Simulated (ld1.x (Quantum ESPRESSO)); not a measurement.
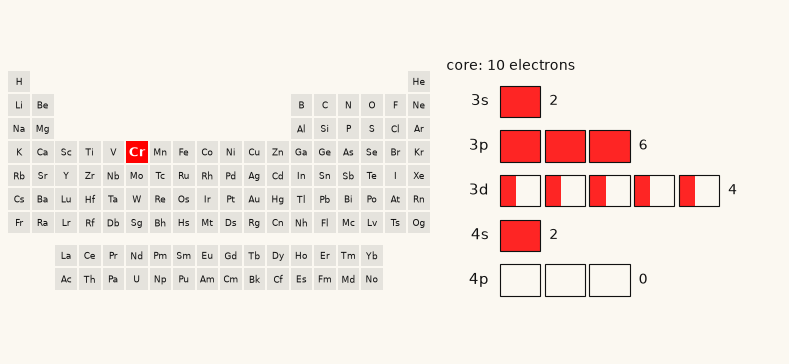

Left, the place of chromium in the periodic table; right, the valence shells of the reference configuration: a box for each of the 2l + 1 orbitals, shaded by the share of the shell that is filled, with the electron count at the right.

Pseudopotential generation for Cr (part 1 of 2)

- system: chromium (Cr, Z = 24), core [Ne], reference valence 3s2 3p6 3d4 4s2 4p0, valence charge 14.
- method: ultrasoft potential, LDA (PZ), scalar-relativistic, made with ld1.x (Quantum ESPRESSO) 7.5

Input file:
```
 &input
   title='Cr', zed=24., rel=1, dft='PZ', iswitch=3,
   config='[Ar] 3d4 4s2 4p0',
   nld=3, rlderiv=1.80, eminld=-8.0, emaxld=5.0, deld=0.04
 /
 &inputp
   pseudotype=3, tm=.true., lloc=-1, rcloc=1.30,
   nlcc=.false.,
   which_augfun='PSQ', rmatch_augfun_nc=.true.,
   file_pseudopw='Cr.UPF', file_wfcaegen='ae.wfc', file_wfcncgen='nc.wfc', file_beta='beta', file_chi='chi', file_wfcusgen='us.wfc'
 /
6
3S  1  0   2.00   0.00  1.20  1.40  0.0
4S  2  0   2.00   0.00  1.20  1.40  0.0
3P  2  1   6.00   0.00  1.35  1.65  0.0
4P  3  1   0.00   0.00  1.35  1.65  0.0
3D  3  2   4.00   0.00  1.20  1.45  0.0
3D  3  2   0.00   4.20  1.20  1.45  0.0
 &test
   configts(1)='3s2 3p6 3d4 4s2 4p0'
 /
```

Input of the test run:
```
 &input
   title='Cr', zed=24., rel=1, dft='PZ', iswitch=2,
   config='[Ar] 3d4 4s2 4p0'
 /
 &test
   file_pseudo='Cr.UPF', nconf=10,
   configts(1)='3s2 3p6 3d4 4s2 4p0',
   configts(2)='3s2 3p6 3d5 4s1 4p0',
   configts(3)='3s2 3p6 3d5 4s0 4p0',
   configts(4)='3s2 3p6 3d4 4s0 4p0',
   configts(5)='3s2 3p6 3d3 4s0 4p0',
   configts(6)='3s2 3p6 3d6 4s0 4p0',
   configts(7)='3s2 3p6 3d4 4s1 4p1',
   configts(8)='3s2 3p6 3d5.5 4s0.5 4p0',
   configts(9)='3s2 3p6 3d4 4s2 4p0', lsdts(9)=1,
   configts(10)='3s2 3p6 3d5 4s1 4p0', lsdts(10)=1
 /
```

Run as:
```bash
ld1.x < Cr.in > Cr.out
```

The program's output:
```
     Program LD1 v.7.5
     --------------------------- All-electron run ----------------------------

     Cr
     scalar relativistic calculation

     atomic number is 24.00
     dft =PZ   lsd =0 sic =0 latt =0  beta=0.20 tr2=1.0E-14
     Exchange-correlation= PZ
                           (   1   1   0   0   0   0   0)
     mesh =1183 r(mesh) =  99.18097 a.u. xmin = -7.00 dx = 0.01250
     1 Ry =  13.60569312 eV, c = 137.03599908

     n l     nl                  e(Ry)          e(Ha)          e(eV)
     1 0     1S 1( 2.00)      -431.4835      -215.7418     -5870.6326
     2 0     2S 1( 2.00)       -49.2415       -24.6207      -669.9646
     2 1     2P 1( 6.00)       -41.5075       -20.7538      -564.7384
     3 0     3S 1( 2.00)        -5.6977        -2.8489       -77.5213
     3 1     3P 1( 6.00)        -3.6141        -1.8070       -49.1717
     3 2     3D 1( 4.00)        -0.4572        -0.2286        -6.2211
     4 0     4S 1( 2.00)        -0.3733        -0.1867        -5.0793
     4 1     4P 1( 0.00)        -0.1108        -0.0554        -1.5070

     final scf error:  2.4E-15 reached in  30 iterations

     Etot =   -2096.959256 Ry,   -1048.479628 Ha,  -28530.584135 eV

     Ekin =    2117.144267 Ry,    1058.572133 Ha,   28805.215190 eV
     Encl =   -5002.200333 Ry,   -2501.100167 Ha,  -68058.402672 eV
     Eh   =     880.796482 Ry,     440.398241 Ha,   11983.846642 eV
     Exc  =     -92.699672 Ry,     -46.349836 Ha,   -1261.243295 eV

     normalization and overlap integrals

     s(1S/1S) =  1.000000  <r> =   0.0637  <r2> =    0.0055  r(max) =   0.0417
     s(2S/2S) =  1.000000  <r> =   0.2939  <r2> =    0.1021  r(max) =   0.2428
     s(2P/2P) =  1.000000  <r> =   0.2603  <r2> =    0.0834  r(max) =   0.1988
     s(3S/3S) =  1.000000  <r> =   0.8989  <r2> =    0.9337  r(max) =   0.7764
     s(3P/3P) =  1.000000  <r> =   0.9580  <r2> =    1.0840  r(max) =   0.7961
     s(3D/3D) =  1.000000  <r> =   1.3219  <r2> =    2.3672  r(max) =   0.8162
     s(4S/4S) =  1.000000  <r> =   3.1863  <r2> =   11.7709  r(max) =   2.6103
     s(4P/4P) =  1.000000  <r> =   4.4979  <r2> =   24.0441  r(max) =   3.4797

     ------------------------ End of All-electron run ------------------------

     --------------------- Generating US pseudopotential ---------------------

      Generating local potential from pseudized AE potential:
      Matching radius rcloc =   1.3000

      Local pseudo, rcloc= 1.313 Estimated cut-off energy=    14.33 Ry
      Wfc-us  3S rcutus= 1.415  Estimated cut-off energy=    26.69 Ry
      Wfc-us  4S rcutus= 1.415  Estimated cut-off energy=    53.85 Ry
      Wfc-us  3P rcutus= 1.644  Estimated cut-off energy=    31.36 Ry
      Wfc-us  4P rcutus= 1.644  Estimated cut-off energy=    59.11 Ry
      Wfc-us  3D rcutus= 1.451  Estimated cut-off energy=    54.47 Ry
      Wfc-us  3D rcutus= 1.451  Estimated cut-off energy=   101.97 Ry

     Q pseudized with Bessel functions
     Expected ecutrho=     295.4164 due to l1=  2   l2=  2

     ------------------- End of pseudopotential generation -------------------

     --------------------------- All-electron run ----------------------------

     Cr
     scalar relativistic calculation

     atomic number is 24.00
     dft =PZ   lsd =0 sic =0 latt =0  beta=0.20 tr2=1.0E-14
     Exchange-correlation= PZ
                           (   1   1   0   0   0   0   0)
     mesh =1183 r(mesh) =  99.18097 a.u. xmin = -7.00 dx = 0.01250
     1 Ry =  13.60569312 eV, c = 137.03599908

     n l     nl                  e(Ry)          e(Ha)          e(eV)
     1 0     1S 1( 2.00)      -431.4835      -215.7418     -5870.6326
     2 0     2S 1( 2.00)       -49.2415       -24.6207      -669.9646
     2 1     2P 1( 6.00)       -41.5075       -20.7538      -564.7384
     3 0     3S 1( 2.00)        -5.6977        -2.8489       -77.5213
     3 1     3P 1( 6.00)        -3.6141        -1.8070       -49.1717
     3 2     3D 1( 4.00)        -0.4572        -0.2286        -6.2211
     4 0     4S 1( 2.00)        -0.3733        -0.1867        -5.0793
     4 1     4P 1( 0.00)        -0.1108        -0.0554        -1.5070

     final scf error:  2.4E-15 reached in  30 iterations

     Etot =   -2096.959256 Ry,   -1048.479628 Ha,  -28530.584135 eV

     Ekin =    2117.144267 Ry,    1058.572133 Ha,   28805.215190 eV
     Encl =   -5002.200333 Ry,   -2501.100167 Ha,  -68058.402672 eV
     Eh   =     880.796482 Ry,     440.398241 Ha,   11983.846642 eV
     Exc  =     -92.699672 Ry,     -46.349836 Ha,   -1261.243295 eV

     normalization and overlap integrals

     s(1S/1S) =  1.000000  <r> =   0.0637  <r2> =    0.0055  r(max) =   0.0417
     s(2S/2S) =  1.000000  <r> =   0.2939  <r2> =    0.1021  r(max) =   0.2428
     s(2P/2P) =  1.000000  <r> =   0.2603  <r2> =    0.0834  r(max) =   0.1988
     s(3S/3S) =  1.000000  <r> =   0.8989  <r2> =    0.9337  r(max) =   0.7764
     s(3P/3P) =  1.000000  <r> =   0.9580  <r2> =    1.0840  r(max) =   0.7961
     s(3D/3D) =  1.000000  <r> =   1.3219  <r2> =    2.3672  r(max) =   0.8162
     s(4S/4S) =  1.000000  <r> =   3.1863  <r2> =   11.7709  r(max) =   2.6103
     s(4P/4P) =  1.000000  <r> =   4.4979  <r2> =   24.0441  r(max) =   3.4797

     ------------------------ End of All-electron run ------------------------

     Computing logarithmic derivative in   1.80528
     Computing logarithmic derivative in   1.80528
     Computing the partial wave expansion
     R is outside the sphere for l=    0 j= 0.00
     R is outside the sphere for l=    0 j= 0.00
     R is outside the sphere for l=    1 j= 0.00
     R is outside the sphere for l=    1 j= 0.00
     R is outside the sphere for l=    2 j= 0.00
     R is outside the sphere for l=    2 j= 0.00

     ---------------------- Testing the pseudopotential ----------------------

     Cr
     scalar relativistic calculation

     atomic number is 24.00   valence charge is 14.00
     dft =PZ   lsd =0 sic =0 latt =0  beta=0.20 tr2=1.0E-14
     mesh =1183 r(mesh) =  99.18097 xmin = -7.00 dx = 0.01250

     n l     nl             e AE (Ry)        e PS (Ry)    De AE-PS (Ry)
     1 0     3S   1( 2.00)       -5.69771       -5.69765       -0.00005
     2 1     3P   1( 6.00)       -3.61405       -3.61401       -0.00005
     3 2     3D   1( 4.00)       -0.45724       -0.45721       -0.00003
     2 0     4S   1( 2.00)       -0.37333       -0.37332       -0.00001
     3 1     4P   1( 0.00)       -0.11076       -0.11076       -0.00000

     eps = 2.4E-16  iter =  6

     Etot =   -2096.959256 Ry,   -1048.479628 Ha,  -28530.584135 eV
     Etotps =  -173.721273 Ry,     -86.860636 Ha,   -2363.598328 eV

     Ekin =      48.657955 Ry,      24.328978 Ha,     662.025205 eV
     Encl =    -369.220620 Ry,    -184.610310 Ha,   -5023.502447 eV
     Ehrt =     144.000338 Ry,      72.000169 Ha,    1959.224407 eV
     Ecxc =     -18.918099 Ry,      -9.459049 Ha,    -257.393845 eV
     Epseu=      21.759153 Ry,      10.879576 Ha,     296.048352 eV

     ---------------------- End of pseudopotential test ----------------------
```

Output of the test run (extracts):
```
     ---------------------- Testing the pseudopotential ----------------------

     Cr
     scalar relativistic calculation

     atomic number is 24.00   valence charge is 14.00
     dft =PZ   lsd =0 sic =0 latt =0  beta=0.20 tr2=1.0E-14
     mesh =1183 r(mesh) =  99.18097 xmin = -7.00 dx = 0.01250

     n l     nl             e AE (Ry)        e PS (Ry)    De AE-PS (Ry)
     1 0     3S   1( 2.00)       -5.69771       -5.69765       -0.00005
     2 1     3P   1( 6.00)       -3.61405       -3.61401       -0.00005
     3 2     3D   1( 4.00)       -0.45724       -0.45721       -0.00003
     2 0     4S   1( 2.00)       -0.37333       -0.37332       -0.00001
     3 1     4P   1( 0.00)       -0.11076       -0.11076       -0.00000

     eps = 2.4E-16  iter =  6

     Etot =   -2096.959256 Ry,   -1048.479628 Ha,  -28530.584135 eV
     Etotps =  -173.721273 Ry,     -86.860636 Ha,   -2363.598328 eV

     Ekin =      48.657955 Ry,      24.328978 Ha,     662.025205 eV
     Encl =    -369.220620 Ry,    -184.610310 Ha,   -5023.502447 eV
     Ehrt =     144.000338 Ry,      72.000169 Ha,    1959.224407 eV
     Ecxc =     -18.918099 Ry,      -9.459049 Ha,    -257.393845 eV
     Epseu=      21.759153 Ry,      10.879576 Ha,     296.048352 eV

     ---------------------- End of pseudopotential test ----------------------

     ---------------------- Testing the pseudopotential ----------------------

     Cr
     scalar relativistic calculation

     atomic number is 24.00   valence charge is 14.00
     dft =PZ   lsd =0 sic =0 latt =0  beta=0.20 tr2=1.0E-14
     mesh =1183 r(mesh) =  99.18097 xmin = -7.00 dx = 0.01250

     n l     nl             e AE (Ry)        e PS (Ry)    De AE-PS (Ry)
     1 0     3S   1( 2.00)       -5.40654       -5.39823       -0.00832  !
     2 1     3P   1( 6.00)       -3.33304       -3.32509       -0.00795  !
     3 2     3D   1( 5.00)       -0.23010       -0.22785       -0.00225
     2 0     4S   1( 1.00)       -0.30859       -0.31005        0.00146
     3 1     4P   1( 0.00)       -0.07955       -0.08277        0.00323

     eps = 2.8E-15  iter = 19

     Etot =   -2096.955018 Ry,   -1048.477509 Ha,  -28530.526465 eV
     Etotps =  -173.714380 Ry,     -86.857190 Ha,   -2363.504551 eV
     dEtot_ae =       0.004239 Ry
     dEtot_ps =       0.006892 Ry,   Delta E=      -0.002654 Ry

     Ekin =      48.499337 Ry,      24.249669 Ha,     659.867097 eV
     Encl =    -373.961358 Ry,    -186.980679 Ha,   -5088.003473 eV
     Ehrt =     147.575055 Ry,      73.787527 Ha,    2007.860911 eV
     Ecxc =     -19.303561 Ry,      -9.651780 Ha,    -262.638323 eV
     Epseu=      23.476146 Ry,      11.738073 Ha,     319.409237 eV

     ---------------------- End of pseudopotential test ----------------------

     ---------------------- Testing the pseudopotential ----------------------

     Cr
     scalar relativistic calculation

     atomic number is 24.00   valence charge is 14.00
     dft =PZ   lsd =0 sic =0 latt =0  beta=0.20 tr2=1.0E-14
     mesh =1183 r(mesh) =  99.18097 xmin = -7.00 dx = 0.01250

     n l     nl             e AE (Ry)        e PS (Ry)    De AE-PS (Ry)
     1 0     3S   1( 2.00)       -5.92655       -5.91366       -0.01289  !
     2 1     3P   1( 6.00)       -3.85563       -3.84308       -0.01255  !
     3 2     3D   1( 5.00)       -0.74693       -0.74267       -0.00427
     2 0     4S   1( 0.00)       -0.74880       -0.75093        0.00214
     3 1     4P   1( 0.00)       -0.44851       -0.45266        0.00416

     eps = 8.5E-15  iter = 13

     Etot =   -2096.430209 Ry,   -1048.215105 Ha,  -28523.386080 eV
     Etotps =  -173.187749 Ry,     -86.593874 Ha,   -2356.339364 eV
     dEtot_ae =       0.529047 Ry
     dEtot_ps =       0.533524 Ry,   Delta E=      -0.004477 Ry

     Ekin =      47.974103 Ry,      23.987052 Ha,     652.720925 eV
     Encl =    -366.963567 Ry,    -183.481783 Ha,   -4992.793678 eV
     Ehrt =     140.575322 Ry,      70.287661 Ha,    1912.624688 eV
     Ecxc =     -19.062657 Ry,      -9.531329 Ha,    -259.360663 eV
     Epseu=      24.289050 Ry,      12.144525 Ha,     330.469363 eV

     ---------------------- End of pseudopotential test ----------------------

     ---------------------- Testing the pseudopotential ----------------------

     Cr
     scalar relativistic calculation

     atomic number is 24.00   valence charge is 14.00
     dft =PZ   lsd =0 sic =0 latt =0  beta=0.20 tr2=1.0E-14
     mesh =1183 r(mesh) =  99.18097 xmin = -7.00 dx = 0.01250

     n l     nl             e AE (Ry)        e PS (Ry)    De AE-PS (Ry)
     1 0     3S   1( 2.00)       -6.96656       -6.96316       -0.00339
     2 1     3P   1( 6.00)       -4.88315       -4.87989       -0.00325
     3 2     3D   1( 4.00)       -1.70088       -1.69955       -0.00134
     2 0     4S   1( 0.00)       -1.37919       -1.37912       -0.00007
     3 1     4P   1( 0.00)       -0.98866       -1.00606        0.01739  !

     eps = 5.1E-15  iter = 16

     Etot =   -2095.229013 Ry,   -1047.614506 Ha,  -28507.042973 eV
     Etotps =  -171.990887 Ry,     -85.995444 Ha,   -2340.055230 eV
     dEtot_ae =       1.730243 Ry
     dEtot_ps =       1.730386 Ry,   Delta E=      -0.000142 Ry

     Ekin =      46.863162 Ry,      23.431581 Ha,     637.605802 eV
     Encl =    -351.701825 Ry,    -175.850913 Ha,   -4785.147105 eV
     Ehrt =     127.705486 Ry,      63.852743 Ha,    1737.521659 eV
     Ecxc =     -18.198261 Ry,      -9.099131 Ha,    -247.599959 eV
     Epseu=      23.340551 Ry,      11.670275 Ha,     317.564372 eV

     ---------------------- End of pseudopotential test ----------------------

     ---------------------- Testing the pseudopotential ----------------------

     Cr
     scalar relativistic calculation

     atomic number is 24.00   valence charge is 14.00
     dft =PZ   lsd =0 sic =0 latt =0  beta=0.20 tr2=1.0E-14
     mesh =1183 r(mesh) =  99.18097 xmin = -7.00 dx = 0.01250

     n l     nl             e AE (Ry)        e PS (Ry)    De AE-PS (Ry)
     1 0     3S   1( 2.00)       -8.25534       -8.29922        0.04388  !
     2 1     3P   1( 6.00)       -6.15181       -6.19062        0.03881  !
     3 2     3D   1( 3.00)       -2.89523       -2.92830        0.03307  !
     2 0     4S   1( 0.00)       -2.12846       -2.13293        0.00447
     3 1     4P   1( 0.00)       -1.65555       -1.96288        0.30733  !

     eps = 9.1E-15  iter = 12

     Etot =   -2092.948657 Ry,   -1046.474329 Ha,  -28476.017156 eV
     Etotps =  -169.698553 Ry,     -84.849276 Ha,   -2308.866433 eV
     dEtot_ae =       4.010599 Ry
     dEtot_ps =       4.022720 Ry,   Delta E=      -0.012121 Ry

     Ekin =      44.812063 Ry,      22.406032 Ha,     609.699182 eV
     Encl =    -331.636469 Ry,    -165.818234 Ha,   -4512.144022 eV
     Ehrt =     112.507801 Ry,      56.253901 Ha,    1530.746614 eV
     Ecxc =     -16.977738 Ry,      -8.488869 Ha,    -230.993887 eV
     Epseu=      21.595789 Ry,      10.797895 Ha,     293.825681 eV

     ---------------------- End of pseudopotential test ----------------------

     ---------------------- Testing the pseudopotential ----------------------

     Cr
     scalar relativistic calculation

     atomic number is 24.00   valence charge is 14.00
     dft =PZ   lsd =0 sic =0 latt =0  beta=0.20 tr2=1.0E-14
     mesh =1183 r(mesh) =  99.18097 xmin = -7.00 dx = 0.01250

     n l     nl             e AE (Ry)        e PS (Ry)    De AE-PS (Ry)
     1 0     3S   1( 2.00)       -5.24064       -5.23251       -0.00813  !
     2 1     3P   1( 6.00)       -3.17306       -3.16497       -0.00809  !
     3 2     3D   1( 6.00)       -0.11077       -0.11148        0.00071
     2 0     4S   1( 0.00)       -0.27508       -0.27890        0.00382
     3 1     4P   1( 0.00)       -0.06862       -0.07526        0.00663  !

     eps = 8.8E-16  iter = 24

     Etot =   -2096.828252 Ry,   -1048.414126 Ha,  -28528.801727 eV
     Etotps =  -173.584059 Ry,     -86.792029 Ha,   -2361.731438 eV
     dEtot_ae =       0.131005 Ry
     dEtot_ps =       0.137214 Ry,   Delta E=      -0.006209 Ry

     Ekin =      48.358540 Ry,      24.179270 Ha,     657.951460 eV
     Encl =    -376.546156 Ry,    -188.273078 Ha,   -5123.171442 eV
     Ehrt =     149.587611 Ry,      74.793805 Ha,    2035.243129 eV
     Ecxc =     -19.523535 Ry,      -9.761767 Ha,    -265.631220 eV
     Epseu=      24.539480 Ry,      12.269740 Ha,     333.876635 eV

     ---------------------- End of pseudopotential test ----------------------

     ---------------------- Testing the pseudopotential ----------------------

     Cr
     scalar relativistic calculation

     atomic number is 24.00   valence charge is 14.00
     dft =PZ   lsd =0 sic =0 latt =0  beta=0.20 tr2=1.0E-14
     mesh =1183 r(mesh) =  99.18097 xmin = -7.00 dx = 0.01250

     n l     nl             e AE (Ry)        e PS (Ry)    De AE-PS (Ry)
     1 0     3S   1( 2.00)       -5.80892       -5.80659       -0.00233
     2 1     3P   1( 6.00)       -3.72531       -3.72300       -0.00230
     3 2     3D   1( 4.00)       -0.56318       -0.56114       -0.00203
     2 0     4S   1( 1.00)       -0.44106       -0.44035       -0.00071
     3 1     4P   1( 1.00)       -0.16360       -0.16317       -0.00043

     eps = 5.8E-15  iter = 13

     Etot =   -2096.689536 Ry,   -1048.344768 Ha,  -28526.914408 eV
     Etotps =  -173.451616 Ry,     -86.725808 Ha,   -2359.929465 eV
     dEtot_ae =       0.269720 Ry
     dEtot_ps =       0.269656 Ry,   Delta E=       0.000063 Ry

     Ekin =      49.244421 Ry,      24.622211 Ha,     670.004486 eV
     Encl =    -367.700961 Ry,    -183.850480 Ha,   -5002.826433 eV
     Ehrt =     142.560992 Ry,      71.280496 Ha,    1939.641104 eV
     Ecxc =     -18.833907 Ry,      -9.416953 Ha,    -256.248357 eV
     Epseu=      21.277838 Ry,      10.638919 Ha,     289.499735 eV

     ---------------------- End of pseudopotential test ----------------------

     ---------------------- Testing the pseudopotential ----------------------

     Cr
     scalar relativistic calculation

     atomic number is 24.00   valence charge is 14.00
     dft =PZ   lsd =0 sic =0 latt =0  beta=0.20 tr2=1.0E-14
     mesh =1183 r(mesh) =  99.18097 xmin = -7.00 dx = 0.01250

     n l     nl             e AE (Ry)        e PS (Ry)    De AE-PS (Ry)
     1 0     3S   1( 2.00)       -5.30836       -5.29974       -0.00863  !
     2 1     3P   1( 6.00)       -3.23824       -3.22983       -0.00841  !
     3 2     3D   1( 5.50)       -0.15752       -0.15659       -0.00093
     2 0     4S   1( 0.50)       -0.28707       -0.28967        0.00260
     3 1     4P   1( 0.00)       -0.07073       -0.07580        0.00507  !

     eps = 4.0E-15  iter = 13

     Etot =   -2096.902287 Ry,   -1048.451143 Ha,  -28529.809022 eV
     Etotps =  -173.659780 Ry,     -86.829890 Ha,   -2362.761676 eV
     dEtot_ae =       0.056970 Ry
     dEtot_ps =       0.061493 Ry,   Delta E=      -0.004523 Ry

     Ekin =      48.430552 Ry,      24.215276 Ha,     658.931233 eV
     Encl =    -375.495112 Ry,    -187.747556 Ha,   -5108.871259 eV
     Ehrt =     148.773100 Ry,      74.386550 Ha,    2024.161146 eV
     Ecxc =     -19.431652 Ry,      -9.715826 Ha,    -264.381096 eV
     Epseu=      24.063331 Ry,      12.031666 Ha,     327.398300 eV

     ---------------------- End of pseudopotential test ----------------------
```

(Continued in part 2.) Outcome of the run: generated, but the overlap operator is not positive, so unusable.

The run behind this took 2 s of wall time on one thread (processor not recorded).
